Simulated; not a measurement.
# What In3As (model cell, started as BiF3 type) distorts into, part 2 of 3

Which phase does In3As (model cell, started as BiF3 type) fall into along its unstable mode, and how much energy does it gain?

DFT PBEsol, scalar-relativistic, plane waves, PAW.

So far, highest frequency on the path or at a solved wavevector (cm⁻¹): step 2 (response at finite wavevector) 116. Also lowest frequency on the path (cm⁻¹): step 2 -86.0.

The structure was built from a prototype and need not be the compound's stable phase.

### 6. Relaxation from the frozen mode

Starting from the lowest point found, all atoms and the cell are let go, so that strain and other modes of the same symmetry can join in.

Contents of input.yaml:

```yaml
crystal:
  lattice:
    - [0.0, -3.6418882994, -3.6418882994]
    - [0.0, 3.6418882994, -3.6418882994]
    - [7.2837765988, 0.0, 0.0]
  atoms:
    - { symbol: As, position: [0.5, 0.5, 0.5823748493] }
    - { symbol: As, position: [0.0, 0.0, -0.0823748493] }
    - { symbol: In, position: [0.0, 0.5, 0.75] }
    - { symbol: In, position: [0.5, 0.0, 0.25] }
    - { symbol: In, position: [1.0, 0.5, 0.25] }
    - { symbol: In, position: [0.5, 0.0, 0.75] }
    - { symbol: In, position: [0.5, 0.5, 0.0088580806] }
    - { symbol: In, position: [0.0, 0.0, 0.4911419194] }
kpoints:
  mp_grid: { grid: [6, 6, 4] }
hamiltonian:
  xc: pbesol
scf:
  occupations: { method: methfessel_paxton, width: 0.15 }
output:
  forces: true
  stress: true
  eigenvalues: true
relax:
  adjacent_minimum: "off"
  f_tol: 0.002
  max_steps: 120
  cell: { stress_tol: 0.03 }
```

The run is started by

```console
> dft run input.yaml --threads 4 --pin off --max-ram 7168MiB --backend cpu --events-out ev --progress --plain --runs-dir out
```

Numbers of over 12 decimals in the logs are rounded to 6 here.

The log of the run:

```text
[...]
Crystal: 8 atoms, lattice volume = 193.215 Å³
Basis set: ecut = 420 eV, 3785 PW (Γ), exchange–correlation on 72×72×100 points (8 copies of the dense FFT grid, shifted against one another)
Bands: 65, of which v1, the nominal top of the filled ones, is band 54 counted from 1 (53 counted from 0)
Symmetry: 16 space group operations
[...]
k-points: 30 of 144
[...]
SCF iter   1: F=—  HF=-42777.989677 eV  |F-HF|=—  |Δ(HF+E_count)|=         —  Δρ=3.33e-3  dr2=1.73e-2  ethr=1.77e-3  ⟨swp⟩=7.4  Hψ=7886  notcnv=0
[...]
SCF iter   8: F=-42777.976755 eV  HF=-42777.976755 eV  |F-HF|=9.15e-9  |Δ(HF+E_count)|=   5.81e-9  S|Δr|=    0.00e0  Δρ=2.04e-6  dr2=1.40e-8  ethr=9.26e-11  ⟨swp⟩=9.0  Hψ=7224  notcnv=0
SCF 1 converged in 8 iterations: F = -42777.976755 eV  dr2 = 1.40e-8
[...]
relax step   1: F+E_penalty+E_count = -42777.97675469 eV  Δ(F+E_penalty+E_count) = +0.000e0 eV  max|allowed force component| = 2.259e-1 eV/Å  Δτ_max = 0.0000 Å  P = +0.986 GPa  Ω = 193.215 Å³  (8 SCF iters, dr2 threshold 1.00e-7 eV, accepted)
Crystal: 8 atoms, lattice volume = 197.134 Å³
Basis set: ecut = 420 eV, 3849 PW (Γ), exchange–correlation on 72×72×100 points (8 copies of the dense FFT grid, shifted against one another)
[...]
SCF iter   6: F=-42778.002402 eV  HF=-42778.002402 eV  |F-HF|=2.64e-7  |Δ(HF+E_count)|=   6.80e-7  S|Δr|=    0.00e0  Δρ=7.31e-6  dr2=2.79e-7  ethr=7.41e-10  ⟨swp⟩=6.4  Hψ=8402  notcnv=0
SCF 2 converged in 6 iterations: F = -42778.002402 eV  dr2 = 2.79e-7
relax step   2: F+E_penalty+E_count = -42778.00240201 eV  Δ(F+E_penalty+E_count) = -2.565e-2 eV  max|allowed force component| = 9.854e-2 eV/Å  Δτ_max = 0.0601 Å  P = -0.445 GPa  Ω = 197.134 Å³  energy of the carried Pulay correction = -9.140e-4 eV  (6 SCF iters, dr2 threshold 8.00e-7 eV, accepted)
Crystal: 8 atoms, lattice volume = 195.851 Å³
Basis set: ecut = 420 eV, 3809 PW (Γ), exchange–correlation on 72×72×100 points (8 copies of the dense FFT grid, shifted against one another)
[...]
SCF iter   5: F=-42778.012466 eV  HF=-42778.012467 eV  |F-HF|=9.86e-7  |Δ(HF+E_count)|=   1.14e-6  S|Δr|=    0.00e0  Δρ=1.15e-5  dr2=5.83e-7  ethr=7.41e-10  ⟨swp⟩=7.4  Hψ=8930  notcnv=0
SCF 3 converged in 5 iterations: F = -42778.012466 eV  dr2 = 5.83e-7
relax step   3: F+E_penalty+E_count = -42778.01246570 eV  Δ(F+E_penalty+E_count) = -1.006e-2 eV  max|allowed force component| = 7.019e-2 eV/Å  Δτ_max = 0.0181 Å  P = -0.121 GPa  Ω = 195.851 Å³  energy of the carried Pulay correction = -6.169e-4 eV  (5 SCF iters, dr2 threshold 8.00e-7 eV, accepted)
[... from here on, the SCF cycles and remarks between the steps are left out ...]
relax step   4: F+E_penalty+E_count = -42778.06688250 eV  Δ(F+E_penalty+E_count) = -5.442e-2 eV  max|allowed force component| = 6.156e-2 eV/Å  Δτ_max = 0.1071 Å  P = +1.148 GPa  Ω = 190.531 Å³  energy of the carried Pulay correction = +6.366e-4 eV  (7 SCF iters, dr2 threshold 8.00e-7 eV, accepted)
relax step   5: F+E_penalty+E_count = -42778.15003320 eV  Δ(F+E_penalty+E_count) = -8.315e-2 eV  max|allowed force component| = 3.855e-1 eV/Å  Δτ_max = 0.0879 Å  P = +0.793 GPa  Ω = 189.861 Å³  energy of the carried Pulay correction = +7.968e-4 eV  (7 SCF iters, dr2 threshold 8.00e-7 eV, accepted)
relax step   6: F+E_penalty+E_count = -42778.11592762 eV  Δ(F+E_penalty+E_count) = +3.411e-2 eV  max|allowed force component| = 1.329e-1 eV/Å  Δτ_max = 0.1244 Å  P = +0.910 GPa  Ω = 189.862 Å³  energy of the carried Pulay correction = +7.968e-4 eV  (7 SCF iters, dr2 threshold 8.00e-7 eV, rejected (line search))
relax step   7: F+E_penalty+E_count = -42778.21809689 eV  Δ(F+E_penalty+E_count) = -6.806e-2 eV  max|allowed force component| = 3.396e-1 eV/Å  Δτ_max = 0.0934 Å  P = -0.456 GPa  Ω = 194.715 Å³  energy of the carried Pulay correction = -3.521e-4 eV  (11 SCF iters, accepted)
relax step   8: F+E_penalty+E_count = -42778.23903407 eV  Δ(F+E_penalty+E_count) = -2.094e-2 eV  max|allowed force component| = 2.237e-1 eV/Å  Δτ_max = 0.0990 Å  P = -0.292 GPa  Ω = 195.803 Å³  energy of the carried Pulay correction = -6.057e-4 eV  (6 SCF iters, dr2 threshold 8.00e-7 eV, accepted)
relax step   9: F+E_penalty+E_count = -42778.22787234 eV  Δ(F+E_penalty+E_count) = +1.116e-2 eV  max|allowed force component| = 1.993e-1 eV/Å  Δτ_max = 0.0709 Å  P = +0.322 GPa  Ω = 196.764 Å³  energy of the carried Pulay correction = -8.285e-4 eV  (6 SCF iters, dr2 threshold 8.00e-7 eV, rejected (line search))
relax step  10: F+E_penalty+E_count = -42778.26801552 eV  Δ(F+E_penalty+E_count) = -2.898e-2 eV  max|allowed force component| = 4.975e-2 eV/Å  Δτ_max = 0.0713 Å  P = -0.104 GPa  Ω = 195.638 Å³  energy of the carried Pulay correction = -5.674e-4 eV  (10 SCF iters, accepted)
relax step  11: F+E_penalty+E_count = -42778.26878190 eV  Δ(F+E_penalty+E_count) = -7.664e-4 eV  max|allowed force component| = 1.060e-2 eV/Å  Δτ_max = 0.0232 Å  P = +0.098 GPa  Ω = 195.363 Å³  energy of the carried Pulay correction = -5.032e-4 eV  (6 SCF iters, dr2 threshold 1.55e-7 eV, accepted)
relax step  12: F+E_penalty+E_count = -42778.26887685 eV  Δ(F+E_penalty+E_count) = -9.494e-5 eV  max|allowed force component| = 3.566e-4 eV/Å  Δτ_max = 0.0050 Å  P = +0.010 GPa  Ω = 195.650 Å³  energy of the carried Pulay correction = -5.701e-4 eV  (6 SCF iters, dr2 threshold 2.48e-8 eV, accepted)
Basis set: ecut = 420 eV, 3825 PW (Γ), exchange–correlation on 80×80×90 points (8 copies of the dense FFT grid, shifted against one another)
[...]
SCF iter   7: F=-42778.270201 eV  HF=-42778.270201 eV  |F-HF|=1.46e-11  |Δ(HF+E_count)|=  7.28e-12  S|Δr|=    0.00e0  Δρ=2.09e-8  dr2=1.94e-12  ethr=1.00e-12  ⟨swp⟩=5.3  Hψ=7344  notcnv=0
SCF 13 converged in 7 iterations: F = -42778.270201 eV  dr2 = 1.94e-12
relax step  13: F+E_penalty+E_count = -42778.27020139 eV  Δ(F+E_penalty+E_count) = -1.325e-3 eV  max|allowed force component| = 2.475e-4 eV/Å  Δτ_max = 0.0000 Å  P = +0.001 GPa  Ω = 195.650 Å³  stress off target by 1.70e-3 GPa  SCF on the basis re-selected at this cell (its energy is not comparable with the rows above)  (7 SCF iters)
basis re-selected at this cell: Δ(F+E_penalty+E_count) = -1.325e-3 eV, ΔP = -0.009 GPa vs the last step (what re-selecting the basis moved, of the pressure what is left beyond the Pulay correction that the steps carried, after the strain that the cell walked since its last selection, with what the two solves' SCF thresholds leave and, on support functions, any second-order correction that the steps lacked; it is no measure of the basis error at this ecutwfc). The dense FFT grid was sized anew with the basis: this SCF ran on 40×40×45 points, the steps before it on 36×36×50, so part of this shift can come from that change (see relax.cell in the input reference). [rest of the remark cut]
SCF converged after 7 iterations
[...]
Free energy (F): -42778.270201 eV
[...]
Internal energy: -42778.268265 eV  (E = F + TS)
E sigma→0 (E₀):  -42778.269717 eV
Entropy (-TS):   -0.001937 eV (-0.242 meV/atom)
Fermi energy:    10.199223 eV
[...]
--- Forces (eV/Å), atoms counted from 1 ---
  atom   1  As     0.00024749     0.00000000     0.00000000
  atom   2  As    -0.00024749     0.00000000     0.00000000
  atom   3  In     0.00000000     0.00000000     0.00000000
  atom   4  In     0.00000000     0.00000000    -0.00000000
  atom   5  In     0.00000000     0.00000000     0.00000000
  atom   6  In     0.00000000     0.00000000     0.00000000
  atom   7  In    -0.00021833     0.00000000     0.00000000
  atom   8  In     0.00021833     0.00000000     0.00000000
  max |Σ_I F_I| component: 6.94e-18 eV/Å
--- Stress (GPa, compression-positive) ---
        0.000090      -0.000000       0.000000
       -0.000000       0.001702       0.000000
        0.000000      -0.000000       0.001702
  P = ⅓ Tr σ = 0.0012 GPa (0.012 kbar)
--- Band table (eV; the first three rows and the last of 30) ---
  k-point 0: bands = [... 50 lower, 8.5539, 8.5814, 9.1556, 9.3899, 9.3899, 9.9158, 10.9362, 10.9362, ... 7 higher]
  k-point 1: bands = [... 50 lower, 8.3300, 8.6235, 8.9766, 8.9766, 9.6896, 11.0784, 11.4643, 11.4643, ... 7 higher]
  k-point 2: bands = [... 50 lower, 8.0514, 8.5809, 8.8046, 8.9696, 8.9696, 11.5418, 11.5418, 11.7249, ... 7 higher]
  k-point 29: bands = [... 50 lower, 9.7996, 9.7996, 11.2834, 11.2834, 11.4195, 11.4195, 13.2134, 13.2134, ... 7 higher]
--- Relaxed structure (12 steps of the walk, 10 accepted, 1 SCFs on fresh bases) ---
  F+E_penalty+E_count = -42778.27020139 eV   max|allowed force component| = 2.475e-4 eV/Å   (the final SCF, on the basis selected at the relaxed cell)
  cell:  # Å, volume = 195.6499 Å³
    - [0, -3.874775, -3.874775]
    - [0, 3.874775, -3.874775]
    - [6.515631, 0, 0.0]
  atoms:
    - { symbol: As, position: [0.5, 0.5, 0.632737] }
    - { symbol: As, position: [0, 0, -0.132737] }
    - { symbol: In, position: [0.0, 0.5, 0.75] }
    - { symbol: In, position: [0.5, 0.0, 0.25] }
    - { symbol: In, position: [1.0, 0.500000, 0.25] }
    - { symbol: In, position: [0.5, 0.0, 0.75] }
    - { symbol: In, position: [0.5, 0.5, 0.059815] }
    - { symbol: In, position: [0, 0, 0.440185] }
```

Elapsed: 3.2 min, on 4 threads of Arm Neoverse N1, shared host; peak memory 0.81 GiB.

Relaxation path:

| step | energy less that of the first step (eV) | largest force component (eV/Å) | pressure (GPa) | volume (Å³) |
| --- | --- | --- | --- | --- |
| 1 | 0.0000 | 0.2259 | 0.99 | 193.21 |
| 2 | -0.0256 | 0.0985 | -0.45 | 197.13 |
| 3 | -0.0357 | 0.0702 | -0.12 | 195.85 |
| 4 | -0.0901 | 0.0616 | 1.15 | 190.53 |
| 5 | -0.1733 | 0.3855 | 0.79 | 189.86 |
| 6 | -0.1392 | 0.1329 | 0.91 | 189.86 |
| 7 | -0.2413 | 0.3396 | -0.46 | 194.71 |
| 8 | -0.2623 | 0.2237 | -0.29 | 195.80 |
| 9 | -0.2511 | 0.1993 | 0.32 | 196.76 |
| 10 | -0.2913 | 0.0498 | -0.10 | 195.64 |
| 11 | -0.2920 | 0.0106 | 0.10 | 195.36 |
| 12 | -0.2921 | 0.0004 | 0.01 | 195.65 |
| 13* | -0.2934 | 0.0002 | 0.00 | 195.65 |

Relaxation steps marked * repeat the geometry before them on a plane-wave basis chosen anew for their cell, so energy and pressure can jump there. Relaxation steps 6, 9 were tried and not accepted.

The run keeps the 16 symmetry operations that it works with, so distortions that break them were not tested.

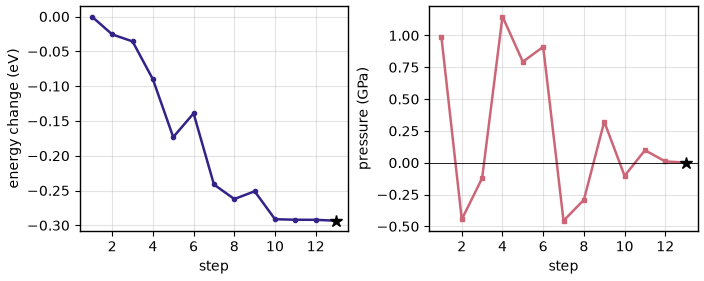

Energy and pressure along the relaxation. Stars mark steps on a basis chosen anew.

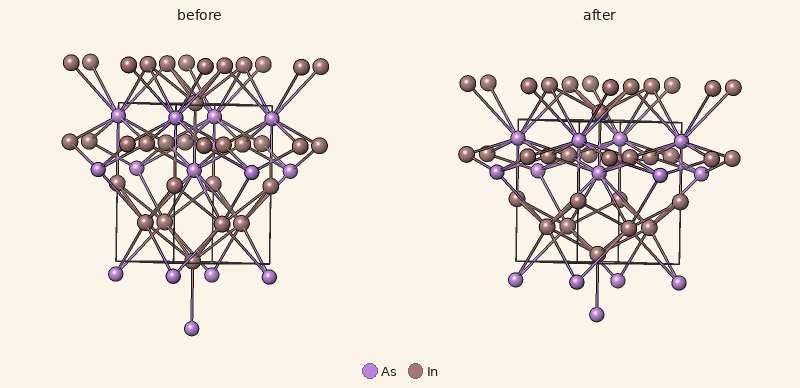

The structure before and after the relaxation, drawn at the same scale.

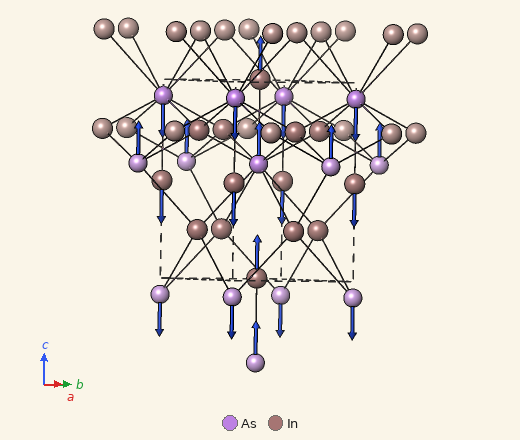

Displacements in the relaxation, exaggerated, measured against the changing cell; the longest in the cell stands for 0.33 Å. Some periodic images of atoms are drawn too.

| conventional cell, symmetrised | before | after | change |
| --- | --- | --- | --- |
| a (Å) | 5.150 | 5.480 | +6.4 % |
| b (Å) | 5.150 | 5.480 | +6.4 % |
| c (Å) | 7.284 | 6.516 | -10.5 % |
| volume (Å³/atom) | 24.15 | 24.46 | +1.3 % |

The atoms that moved most (Å, as changes of fractional coordinates times the final cell):

| atom | dx | dy | dz | length |
| --- | --- | --- | --- | --- |
| In7 | 0.332 | 0.000 | 0.000 | 0.332 |
| In8 | -0.332 | 0.000 | 0.000 | 0.332 |
| As1 | 0.328 | 0.000 | 0.000 | 0.328 |
| As2 | -0.328 | 0.000 | 0.000 | 0.328 |

This step gave:

```
pressure        : 0.001165 GPa
volume per atom : 24.46 Å³
```

The distorted start has space group P4/nmm; the relaxation ends in P4/nmm.

### 7. The new phase in its own primitive cell

The relaxed structure is symmetrised, reduced to its primitive cell and relaxed tightly, as its phonons need.

Contents of input.yaml:

```yaml
crystal:
  lattice:
    - [5.4797597553, 0.0, 0.0]
    - [0.0, 5.4797597553, 0.0]
    - [0.0, 0.0, 6.515631032]
  atoms:
    - { symbol: As, position: [0.0, 0.5, 0.3827373444] }
    - { symbol: As, position: [0.5, 0.0, 0.6172626556] }
    - { symbol: In, position: [0.5, 0.5, 0.5] }
    - { symbol: In, position: [0.0, 0.0, 0.0] }
    - { symbol: In, position: [0.5, 0.5, 0.0] }
    - { symbol: In, position: [0.0, 0.0, 0.5] }
    - { symbol: In, position: [0.0, 0.5, 0.8098147246] }
    - { symbol: In, position: [0.5, 0.0, 0.1901852754] }
kpoints:
  mp_grid: { grid: [6, 6, 6] }
hamiltonian:
  xc: pbesol
scf:
  occupations: { method: methfessel_paxton, width: 0.15 }
output:
  forces: true
  stress: true
  eigenvalues: true
relax:
  adjacent_minimum: "off"
  f_tol: 0.001
  max_steps: 60
  cell: { stress_tol: 0.01 }
```

The log of the run:

```text
[...]
Crystal: 8 atoms, lattice volume = 195.650 Å³
Basis set: ecut = 420 eV, 3825 PW (Γ), exchange–correlation on 80×80×90 points (8 copies of the dense FFT grid, shifted against one another)
Bands: 65, of which v1, the nominal top of the filled ones, is band 54 counted from 1 (53 counted from 0)
Symmetry: 16 space group operations
[...]
k-points: 40 of 216
[...]
cell:  # Å, volume = 194.9204 Å³
    - [5.499227, 0, 0.0]
    - [0, 5.499227, 0.0]
    - [0.0, 0.0, 6.445461]
  atoms:
    - { symbol: As, position: [0, 0.5, 0.382008] }
    - { symbol: As, position: [0.5, 0, 0.617992] }
    - { symbol: In, position: [0.5, 0.5, 0.500000] }
    - { symbol: In, position: [0, 0, 0] }
    - { symbol: In, position: [0.5, 0.5, 0] }
    - { symbol: In, position: [0, 0, 0.500000] }
    - { symbol: In, position: [0, 0.5, 0.813052] }
    - { symbol: In, position: [0.5, 0, 0.186948] }
[key lines of the parts left out:]
SCF converged after 7 iterations
Free energy (F): -42778.314476 eV
Fermi energy:    10.291315 eV
P = ⅓ Tr σ = 0.0009 GPa (0.009 kbar)
```

Wall time 85 s (4 threads); peak memory 0.85 GiB; 5.5 min of CPU time.

Step by step:

| step | energy less that of the first step (eV) | largest force component (eV/Å) | pressure (GPa) | volume (Å³) |
| --- | --- | --- | --- | --- |
| 1 | 0.0000 | 0.0152 | -0.01 | 195.65 |
| 2 | -0.0052 | 0.0062 | -0.14 | 195.51 |
| 3 | -0.0056 | 0.0023 | 0.05 | 194.70 |
| 4 | -0.0056 | 0.0009 | 0.00 | 194.92 |
| 5* | -0.0054 | 0.0009 | 0.00 | 194.92 |

Relaxation steps marked * repeat the geometry before them on a plane-wave basis chosen anew for their cell, so energy and pressure can jump there.

The run keeps the 16 symmetry operations that it works with, so distortions that break them were not tested.

| conventional cell, symmetrised | before | after | change |
| --- | --- | --- | --- |
| a (Å) | 5.480 | 5.499 | +0.4 % |
| b (Å) | 5.480 | 5.499 | +0.4 % |
| c (Å) | 6.516 | 6.445 | -1.1 % |
| volume (Å³/atom) | 24.46 | 24.37 | -0.4 % |

The atoms that moved most (Å, as changes of fractional coordinates times the final cell):

| atom | dx | dy | dz | length |
| --- | --- | --- | --- | --- |
| In8 | 0.000 | 0.000 | -0.021 | 0.021 |
| In7 | 0.000 | 0.000 | 0.021 | 0.021 |

Numbers from this step:

```
pressure        : 9.27e-4 GPa
volume per atom : 24.37 Å³
```

The largest force component left is 0.87 meV/Å and the pressure is 0.001 GPa, within the tolerances set. The cell now holds 24.37 Å³/atom.

[end of part 2 of 3]

[Logs are printed without paths, hosts, clocks, repeated set-up lines and the standing remarks that a program may print on its own settings, such as how far it seeks lower states.]

[Hosts, paths, dates, database ids (printed as entryN), source tags and the programs' standing remarks are cut or masked in the printed files.]
